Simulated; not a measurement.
## GaH5O: geometry relaxation

System: GaH5O.
Method: RHF/def2-SVP.

The input holds or restrains some coordinates. It belongs to a series of runs on one base structure; here: pulled along the bonds that form and break, towards end B.

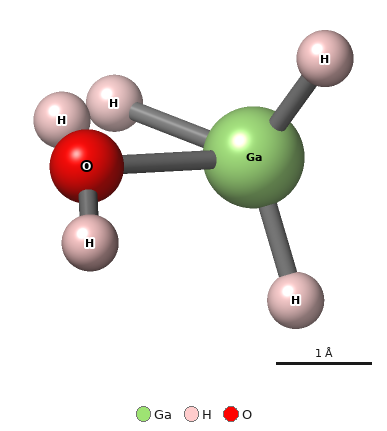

The structure as given in the input (ball-and-stick view, seen at a tilt). Sticks mark near contacts. Bond lengths as drawn: Ga–H 1.57 to 1.92 Å, Ga–O 2.09 Å and H–O 1.01 Å.

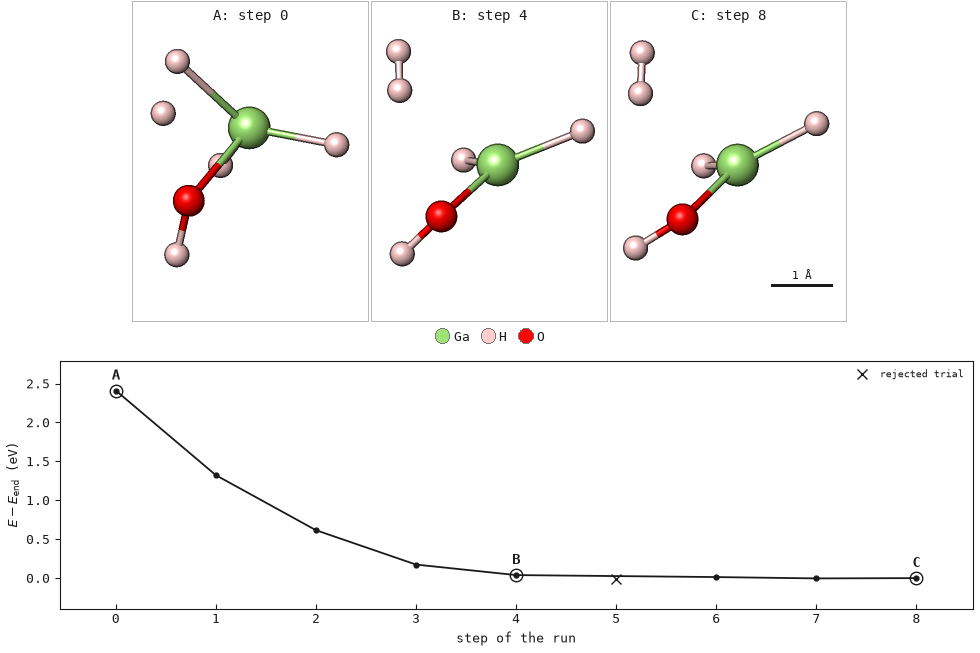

Frames of the restrained relaxation (ball-and-stick view, seen at a tilt) above the curves, on which the letters mark them (the first geometry is step 0 here and step 1 in the log).

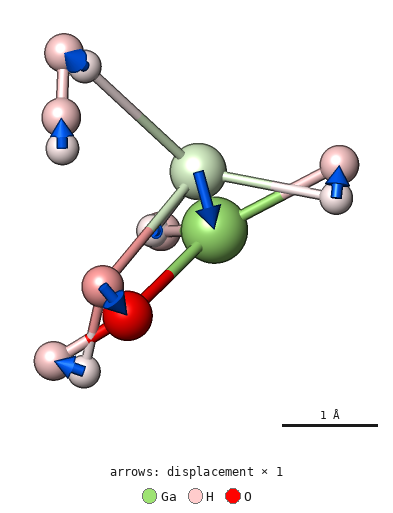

Start (faint) and end (solid) with the displacements as blue arrows, at true length (ball-and-stick view, seen at a tilt). The two geometries are laid on each other by the best rigid fit. Ga1 moves most after the best rigid fit: 0.64 Å. Largest moves by element: Ga 0.64 Å, O 0.43 Å, H 0.38 Å. Among the contacts that change: Ga1–H2 1.920 → 2.773 Å, Ga1–O5 2.090 → 1.788 Å, H2–H7 1.007 → 0.713 Å, O5–H6 1.010 → 0.943 Å. New bonds form: H2–H7 (1.01 → 0.71 Å). Among the angles that change: H3–Ga1–O5 97.0° → 115.9°, H4–Ga1–O5 101.2° → 117.5°, Ga1–O5–H6 109.5° → 120.0°. The energy falls by 2.410 eV in 8 geometry steps. The largest force component goes from 3.7 to 1.5 eV/Å. The line search rejected the trial step at point 5 (counted from 0) and went back. (Atoms are counted from 1 in the order of the input.)

The input and output of the run follow.

### Input file
```yaml
crystal:
  periodic: [false, false, false]
  atoms:
    - { symbol: Ga, position_ang: [0.0, 0.0, 0.0] }
    - { symbol: H, position_ang: [0.0, 0.0, 1.92] }
    - { symbol: H, position_ang: [1.3596, 0.0, -0.785] }
    - { symbol: H, position_ang: [-1.3596, 0.0, -0.785] }
    - { symbol: O, position_ang: [0.0874, -1.9815, 0.659] }
    - { symbol: H, position_ang: [-0.4591, -2.5661, 0.0429] }
    - { symbol: H, position_ang: [0.0441, -1.0002, 1.8157] }
basis:
  gaussian: { orbitals: def2-SVP }
hamiltonian:
  xc: hf
relax:
  f_tol: 0.15
  max_steps: 25
  restrain:
    - { distance: [0, 4], at: 1.79, k: 30.0 }
    - { distance: [6, 1], at: 0.66, k: 30.0 }
    - { distance: [0, 1], at: 2.77, k: 30.0 }
    - { distance: [6, 4], at: 2.21, k: 30.0 }
```

Run as:
```bash
dft run input.yaml --threads 1 --pin off --max-ram 2048MiB --backend cpu --events-out ev --progress --plain --runs-dir out
```

### The program's output
```
The last accepted step is kept in [file] (removed where the run ends without a failure and the disk answers)
Engine: dft, x86_64-unknown-linux-gnu
Functional definition: HF
  exchange = exact_x
  correlation = 0
756 factors; integrals over basis functions are off by at most 2.5e-4 eV
mean field evaluation 1: about -54435.8720 eV, gradient 3.8e1 eV
mean field evaluation 2: about -54435.8732 eV, gradient 3.8e1 eV
mean field evaluation 4: about -54438.9568 eV, gradient 2.2e0 eV
mean field evaluation 8: about -54438.9785 eV, gradient 9.2e-5 eV
mean field -54438.97850147 eV, -2000.5955598641 hartree, gradient 1.8e-5 eV, S^2 0.000000; 0 other end points of the search recorded, 0 dependent functions left out
the calculation of the forces begins
reference -54438.97850147 eV, -2000.5955598641 hartree; 22, 22 occupied and 49, 49 virtual orbitals, 756 factors
relax step   1: F+E_penalty+E_count = -54438.97850147 eV  Δ(F+E_penalty+E_count) = +0.000e0 eV  max|allowed force component| = 3.742e0 eV/Å  E_restraint = 21.18324488 eV  max|allowed force component, restraints' pulls added| = 2.545e1 eV/Å  Δτ_max = 0.0000 Å  (27 SCF iters, accepted)
  distance Ga 0 - O 4 = 2.0900 Å
  distance H 6 - H 1 = 1.0066 Å
  distance Ga 0 - H 1 = 1.9200 Å
  distance H 6 - O 4 = 1.5175 Å
these checks for a lower state are left out or cut short: starts, cluster_reference, orbital_swaps, neighbouring_geometries, increment
756 factors; integrals over basis functions are off by at most 2.6e-4 eV
mean field evaluation 16: about -54440.0660 eV, gradient 1.3e-5 eV
mean field -54440.06601402 eV, -2000.6355252132 hartree, gradient 5.3e-5 eV, S^2 0.000000; 0 other end points of the search recorded, 0 dependent functions left out
the calculation of the forces begins
reference -54440.06601402 eV, -2000.6355252132 hartree; 22, 22 occupied and 49, 49 virtual orbitals, 756 factors
relax step   2: F+E_penalty+E_count = -54440.06601402 eV  Δ(F+E_penalty+E_count) = -1.088e0 eV  max|allowed force component| = 4.245e0 eV/Å  E_restraint = 7.49390334 eV  max|allowed force component, restraints' pulls added| = 1.396e1 eV/Å  Δτ_max = 0.1989 Å  (28 SCF iters, accepted)
  distance Ga 0 - O 4 = 1.9949 Å
  distance H 6 - H 1 = 0.8108 Å
  distance Ga 0 - H 1 = 2.2667 Å
  distance H 6 - O 4 = 1.7839 Å
these checks for a lower state are left out or cut short: starts, cluster_reference, orbital_swaps, neighbouring_geometries, increment
756 factors; integrals over basis functions are off by at most 3.6e-4 eV
mean field -54440.77289701 eV, -2000.6615026840 hartree, gradient 5.6e-5 eV, S^2 0.000000; 0 other end points of the search recorded, 0 dependent functions left out
the calculation of the forces begins
reference -54440.77289701 eV, -2000.6615026840 hartree; 22, 22 occupied and 49, 49 virtual orbitals, 756 factors
relax step   3: F+E_penalty+E_count = -54440.77289701 eV  Δ(F+E_penalty+E_count) = -7.069e-1 eV  max|allowed force component| = 2.927e0 eV/Å  E_restraint = 1.18663425 eV  max|allowed force component, restraints' pulls added| = 7.274e0 eV/Å  Δτ_max = 0.1948 Å  (27 SCF iters, accepted)
  distance Ga 0 - O 4 = 1.8686 Å
  distance H 6 - H 1 = 0.6962 Å
  distance Ga 0 - H 1 = 2.5460 Å
  distance H 6 - O 4 = 2.0637 Å
these checks for a lower state are left out or cut short: starts, cluster_reference, orbital_swaps, neighbouring_geometries, increment
756 factors; integrals over basis functions are off by at most 4.7e-4 eV
mean field -54441.21465007 eV, -2000.6777368094 hartree, gradient 4.2e-5 eV, S^2 0.000000; 0 other end points of the search recorded, 0 dependent functions left out
the calculation of the forces begins
reference -54441.21465007 eV, -2000.6777368094 hartree; 22, 22 occupied and 49, 49 virtual orbitals, 756 factors
relax step   4: F+E_penalty+E_count = -54441.21465007 eV  Δ(F+E_penalty+E_count) = -4.418e-1 eV  max|allowed force component| = 2.234e0 eV/Å  E_restraint = 0.02487027 eV  max|allowed force component, restraints' pulls added| = 1.139e0 eV/Å  Δτ_max = 0.1945 Å  (29 SCF iters, accepted)
  distance Ga 0 - O 4 = 1.7792 Å
  distance H 6 - H 1 = 0.6988 Å
  distance Ga 0 - H 1 = 2.7645 Å
  distance H 6 - O 4 = 2.2119 Å
these checks for a lower state are left out or cut short: starts, cluster_reference, orbital_swaps, neighbouring_geometries, increment
756 factors; integrals over basis functions are off by at most 4.7e-4 eV
mean field evaluation 32: about -54441.3480 eV, gradient 4.0e-4 eV
mean field -54441.34957193 eV, -2000.6826950962 hartree, gradient 3.7e-5 eV, S^2 0.000000; 0 other end points of the search recorded, 0 dependent functions left out
the calculation of the forces begins
reference -54441.34957193 eV, -2000.6826950962 hartree; 22, 22 occupied and 49, 49 virtual orbitals, 756 factors
relax step   5: F+E_penalty+E_count = -54441.34957193 eV  Δ(F+E_penalty+E_count) = -1.349e-1 eV  max|allowed force component| = 1.721e0 eV/Å  E_restraint = 0.03663807 eV  max|allowed force component, restraints' pulls added| = 5.256e-1 eV/Å  Δτ_max = 0.1716 Å  (29 SCF iters, accepted)
  distance Ga 0 - O 4 = 1.7829 Å
  distance H 6 - H 1 = 0.7081 Å
  distance Ga 0 - H 1 = 2.7733 Å
  distance H 6 - O 4 = 2.2183 Å
these checks for a lower state are left out or cut short: starts, cluster_reference, orbital_swaps, neighbouring_geometries, increment
756 factors; integrals over basis functions are off by at most 4.7e-4 eV
mean field -54441.39361519 eV, -2000.6843136564 hartree, gradient 3.6e-5 eV, S^2 0.000000; 0 other end points of the search recorded, 0 dependent functions left out
the calculation of the forces begins
reference -54441.39361519 eV, -2000.6843136564 hartree; 22, 22 occupied and 49, 49 virtual orbitals, 756 factors
relax step   6: F+E_penalty+E_count = -54441.39361519 eV  Δ(F+E_penalty+E_count) = -4.404e-2 eV  max|allowed force component| = 4.308e-1 eV/Å  E_restraint = 0.12870238 eV  max|allowed force component, restraints' pulls added| = 2.605e0 eV/Å  Δτ_max = 0.1375 Å  (23 SCF iters, rejected (line search))
  distance Ga 0 - O 4 = 1.7904 Å
  distance H 6 - H 1 = 0.7513 Å
  distance Ga 0 - H 1 = 2.7728 Å
  distance H 6 - O 4 = 2.2254 Å
these checks for a lower state are left out or cut short: starts, cluster_reference, orbital_swaps, neighbouring_geometries, increment
756 factors; integrals over basis functions are off by at most 4.7e-4 eV
mean field -54441.37510791 eV, -2000.6836335264 hartree, gradient 4.3e-5 eV, S^2 0.000000; 0 other end points of the search recorded, 0 dependent functions left out
the calculation of the forces begins
reference -54441.37510791 eV, -2000.6836335264 hartree; 22, 22 occupied and 49, 49 virtual orbitals, 756 factors
relax step   7: F+E_penalty+E_count = -54441.37510791 eV  Δ(F+E_penalty+E_count) = -2.554e-2 eV  max|allowed force component| = 1.580e0 eV/Å  E_restraint = 0.04096347 eV  max|allowed force component, restraints' pulls added| = 3.219e-1 eV/Å  Δτ_max = 0.0686 Å  (22 SCF iters, accepted)
  distance Ga 0 - O 4 = 1.7846 Å
  distance H 6 - H 1 = 0.7110 Å
  distance Ga 0 - H 1 = 2.7733 Å
  distance H 6 - O 4 = 2.2195 Å
these checks for a lower state are left out or cut short: starts, cluster_reference, orbital_swaps, neighbouring_geometries, increment
756 factors; integrals over basis functions are off by at most 4.7e-4 eV
mean field -54441.39223115 eV, -2000.6842627936 hartree, gradient 4.1e-5 eV, S^2 0.000000; 0 other end points of the search recorded, 0 dependent functions left out
the calculation of the forces begins
reference -54441.39223115 eV, -2000.6842627936 hartree; 22, 22 occupied and 49, 49 virtual orbitals, 756 factors
relax step   8: F+E_penalty+E_count = -54441.39223115 eV  Δ(F+E_penalty+E_count) = -1.712e-2 eV  max|allowed force component| = 1.226e0 eV/Å  E_restraint = 0.05682270 eV  max|allowed force component, restraints' pulls added| = 5.160e-1 eV/Å  Δτ_max = 0.0796 Å  (23 SCF iters, accepted)
  distance Ga 0 - O 4 = 1.7885 Å
  distance H 6 - H 1 = 0.7198 Å
  distance Ga 0 - H 1 = 2.7732 Å
  distance H 6 - O 4 = 2.2241 Å
these checks for a lower state are left out or cut short: starts, cluster_reference, orbital_swaps, neighbouring_geometries, increment
756 factors; integrals over basis functions are off by at most 4.8e-4 eV
mean field -54441.38858415 eV, -2000.6841287691 hartree, gradient 3.7e-5 eV, S^2 0.000000; 0 other end points of the search recorded, 0 dependent functions left out
the calculation of the forces begins
reference -54441.38858415 eV, -2000.6841287691 hartree; 22, 22 occupied and 49, 49 virtual orbitals, 756 factors
relax step   9: F+E_penalty+E_count = -54441.38858415 eV  Δ(F+E_penalty+E_count) = +3.647e-3 eV  max|allowed force component| = 1.496e0 eV/Å  E_restraint = 0.04418987 eV  max|allowed force component, restraints' pulls added| = 6.171e-2 eV/Å  Δτ_max = 0.0692 Å  (24 SCF iters, accepted)
  distance Ga 0 - O 4 = 1.7877 Å
  distance H 6 - H 1 = 0.7128 Å
  distance Ga 0 - H 1 = 2.7733 Å
  distance H 6 - O 4 = 2.2220 Å
756 factors; integrals over basis functions are off by at most 4.8e-4 eV
mean field evaluation 64: about -54441.3885 eV, gradient 1.9e-1 eV
mean field -54441.38858415 eV, -2000.6841287691 hartree, gradient 3.7e-5 eV, S^2 0.000000; 1 other end points of the search recorded, 0 dependent functions left out
the calculation of the forces begins
reference -54441.38858415 eV, -2000.6841287691 hartree; 22, 22 occupied and 49, 49 virtual orbitals, 756 factors
Total energy: -54441.38858415 eV, -2000.6841287691 hartree
Atom 0 at     0.034366    -0.434141    -0.468853 Å, force     0.015681    -0.087701    -0.090805 eV/Å
Atom 1 at     0.046024    -0.091439     2.283205 Å, force    -0.114510     1.495575     0.660870 eV/Å
Atom 2 at     1.393045     0.321708    -0.627917 Å, force    -0.023009    -0.033564     0.010247 eV/Å
Atom 3 at    -1.380322     0.082413    -0.910594 Å, force    -0.008964     0.018962     0.011524 eV/Å
Atom 4 at     0.132038    -2.072316     0.240197 Å, force     0.045231    -0.087771    -0.274328 eV/Å
Atom 5 at    -0.646702    -2.598076     0.321728 Å, force    -0.022588    -0.027092    -0.023408 eV/Å
Atom 6 at     0.093951    -0.755950     2.029834 Å, force     0.108158    -1.278408    -0.294099 eV/Å
Dipole moment:    -0.287279     0.089505    -0.071646 e Å
```

### Trajectory as extended XYZ (Å, eV, eV/Å), 9 frames, from step=1 to step=9
```
7
Properties=species:S:1:pos:R:3:forces:R:3 step=1 energy=-54438.97850
Ga    0.0000    0.0000    0.0000    0.4038  -3.7424  -0.3974
H     0.0000    0.0000    1.9200    0.2060  -1.5589   0.0024
H     1.3596    0.0000   -0.7850    0.1835   1.0120   0.4602
H    -1.3596    0.0000   -0.7850   -0.2696   0.8079   0.5466
O     0.0874   -1.9815    0.6590   -1.5460   0.2143  -1.9557
H    -0.4591   -2.5661    0.0429    1.5308   1.5826   2.3533
H     0.0441   -1.0002    1.8157   -0.5085   1.6845  -1.0094
7
Properties=species:S:1:pos:R:3:forces:R:3 step=2 energy=-54440.06601
Ga    0.0062   -0.1099   -0.1568    0.1494  -4.2452   0.1727
H     0.0045   -0.0604    2.1094    0.1014  -0.8222  -0.0633
H     1.3746    0.0120   -0.7892    0.8964   1.1040   0.0961
H    -1.3739    0.0092   -0.7870   -0.8107   0.8962   0.1649
O     0.0937   -1.9787    0.5356   -0.4897   1.4113  -1.1176
H    -0.4650   -2.5735    0.0428    0.2744   0.1929   0.3759
H     0.0323   -0.8465    1.9128   -0.1211   1.4631   0.3713
7
Properties=species:S:1:pos:R:3:forces:R:3 step=3 energy=-54440.77290
Ga    0.0087   -0.2476   -0.2945    0.0851  -2.9265   0.1045
H     0.0041   -0.0666    2.2450   -0.0748   2.5822   0.8574
H     1.4004    0.0364   -0.7906    0.8879   1.0089  -0.0143
H    -1.3972    0.0293   -0.7873   -0.7845   0.7758  -0.0136
O     0.1010   -1.9755    0.4110    0.6503   1.6616  -0.0995
H    -0.4759   -2.5864    0.0237   -0.8492  -0.9014  -0.3513
H     0.0312   -0.7373    2.0604    0.0852  -2.2006  -0.4832
7
Properties=species:S:1:pos:R:3:forces:R:3 step=4 energy=-54441.21465
Ga    0.0182   -0.4025   -0.4117    0.2040   0.2965  -0.6276
H     0.0057   -0.0337    2.3281   -0.0737   2.2338   0.7526
H     1.4873    0.1403   -0.7855   -0.7543   0.1314   0.2242
H    -1.4699    0.0979   -0.7889    0.7006  -0.0038   0.1527
O     0.1191   -2.0089    0.3468   -0.0465  -0.4589  -0.2925
H    -0.5174   -2.6373    0.0487   -0.1079  -0.1944   0.2426
H     0.0294   -0.7036    2.1302    0.0777  -2.0046  -0.4520
7
Properties=species:S:1:pos:R:3:forces:R:3 step=5 energy=-54441.34957
Ga    0.0526   -0.4548   -0.4368   -0.0411   0.2831  -0.3066
H    -0.0467   -0.0704    2.3079   -0.2965   1.7211   0.6760
H     1.3996    0.2698   -0.7736    0.0140  -0.0585   0.1377
H    -1.3615    0.1408   -0.8152    0.0717  -0.1333   0.0768
O     0.1480   -2.0697    0.3127   -0.3662  -0.4821  -0.4621
H    -0.6061   -2.6371    0.1956    0.3305   0.1686   0.2163
H     0.0865   -0.7264    2.0770    0.2875  -1.4990  -0.3381
7
Properties=species:S:1:pos:R:3:forces:R:3 step=6 energy=-54441.39362 accepted=F
Ga    0.0511   -0.4423   -0.4454    0.0735   0.0335  -0.1959
H     0.0614   -0.0525    2.2999   -0.0918  -0.0214   0.0833
H     1.4077    0.2758   -0.7587   -0.0403  -0.0236   0.1051
H    -1.3748    0.1244   -0.8102    0.0678  -0.0862   0.0617
O     0.1729   -2.0731    0.2837   -0.3509  -0.2274  -0.4308
H    -0.5991   -2.6220    0.2327    0.2401   0.0735   0.1237
H    -0.0468   -0.7581    2.0656    0.1016   0.2517   0.2528
7
Properties=species:S:1:pos:R:3:forces:R:3 step=7 energy=-54441.37511
Ga    0.0431   -0.4512   -0.4474    0.0407   0.1280  -0.1452
H     0.0092   -0.0613    2.2982   -0.1169   1.5799   0.6687
H     1.3999    0.2764   -0.7054    0.0330  -0.0001   0.0490
H    -1.3729    0.1176   -0.8220   -0.0107  -0.0574   0.0074
O     0.1504   -2.0759    0.2829   -0.2627  -0.3465  -0.3933
H    -0.6150   -2.6318    0.2224    0.2045   0.0722   0.1344
H     0.0577   -0.7215    2.0388    0.1120  -1.3761  -0.3210
7
Properties=species:S:1:pos:R:3:forces:R:3 step=8 energy=-54441.39223
Ga    0.0392   -0.4366   -0.4835    0.0828  -0.0727   0.0568
H     0.0500   -0.0804    2.2666   -0.0291   1.2263   0.4976
H     1.3998    0.3039   -0.6715    0.0090   0.0062  -0.0178
H    -1.3812    0.0942   -0.8746   -0.0497   0.0066  -0.0450
O     0.1501   -2.0582    0.2628   -0.3244  -0.3364  -0.3738
H    -0.6315   -2.5961    0.2917    0.2830   0.1392   0.0227
H     0.0460   -0.7746    2.0762    0.0283  -0.9692  -0.1404
7
Properties=species:S:1:pos:R:3:forces:R:3 step=9 energy=-54441.38858
Ga    0.0344   -0.4341   -0.4689    0.0157  -0.0877  -0.0908
H     0.0460   -0.0914    2.2832   -0.1145   1.4956   0.6609
H     1.3930    0.3217   -0.6279   -0.0230  -0.0336   0.0102
H    -1.3803    0.0824   -0.9106   -0.0090   0.0190   0.0115
O     0.1320   -2.0723    0.2402    0.0452  -0.0878  -0.2743
H    -0.6467   -2.5981    0.3217   -0.0226  -0.0271  -0.0234
H     0.0940   -0.7560    2.0298    0.1082  -1.2784  -0.2941
```

### Key numbers

| quantity | value |
| --- | --- |
| outcome | converged under the restraints of the input |
| total energy | −54441.3886 eV |
| mean-field energy | −54441.3886 eV |
| largest force (length of the vector) at the end, held atoms and coordinates included | 1.639 eV/Å |
| hardware | 1 thread of AMD EPYC (Zen 5), 32 GiB of memory available, shared host |
| wall time | 4.9 s |
| peak memory | 0.14 GiB |
